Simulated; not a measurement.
# Molecular dynamics, with input and output: Si2H4ClO

Si2H4ClO, multiplicity 2, SMILES [SiH2]O[SiH2]Cl, set up with UKS r2SCAN, rpa/def2-SVP.

The geometry comes from this level: PBE0-D4/def2-TZVP.

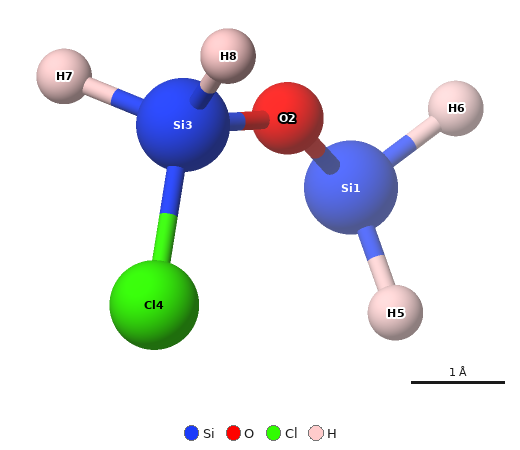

*The starting structure (ball-and-stick view, seen at a tilt; atoms are numbered from 1 in the order of the input).*

Bond lengths as drawn: Cl–Si 2.05 Å, H–Si 1.48 to 1.49 Å and O–Si 1.62 to 1.65 Å.

**The input**
```yaml
crystal:
  periodic: [false, false, false]
  atoms:
    - {symbol: Si, position_ang: [-0.245815, 1.404235, -1.128556]}
    - {symbol: O, position_ang: [0.216854, 0.504240, 0.169445]}
    - {symbol: Si, position_ang: [-0.007888, -0.859404, 1.019680]}
    - {symbol: Cl, position_ang: [-0.588951, -2.382937, -0.225123]}
    - {symbol: H, position_ang: [-0.120245, 0.593018, -2.373204]}
    - {symbol: H, position_ang: [0.648028, 2.594018, -1.177487]}
    - {symbol: H, position_ang: [-1.083303, -0.666825, 2.015286]}
    - {symbol: H, position_ang: [1.273420, -1.243545, 1.644259]}
basis:
  gaussian: {orbitals: def2-SVP}
magnetization: {spin_polarized: true, initial_magnetization: 1}
hamiltonian: {xc: {name: r2SCAN}}
correlation: {method: rpa}
md: {timestep: 1 fs, n_steps: 50, ensemble: nvt_langevin, temperature: 1500, initial_velocities: maxwell_boltzmann, friction: 0.01, seed: 158}
```

Hardware: 4 threads of Arm Neoverse V1, 23 GiB of memory available, shared host.

Command:
```bash
dft run in.yaml --threads 4 --pin off --events-out ev --progress --plain --max-ram 10444MiB
```

**Log**
```
Error: forces are implemented only for Hartree–Fock and Kohn–Sham states of molecules, for MP2, coupled cluster and FCI on these and for active spaces without a correction or with SC-NEVPT2: ask for no forces
```

**Outcome**

| quantity | value |
| --- | --- |
| outcome | refused by the program |

**Diagnosis**

The program refused the input: “forces are implemented only for Hartree–Fock and Kohn–Sham states of molecules, for MP2, coupled cluster and FCI on these and for active spaces without a correction or with SC-NEVPT2: ask for no forces”

Cost: the run behind this (8 atoms in its input) lasted 0.05 s of wall time on 4 threads of Arm Neoverse V1. The machine was shared with other jobs. The program was a development build.
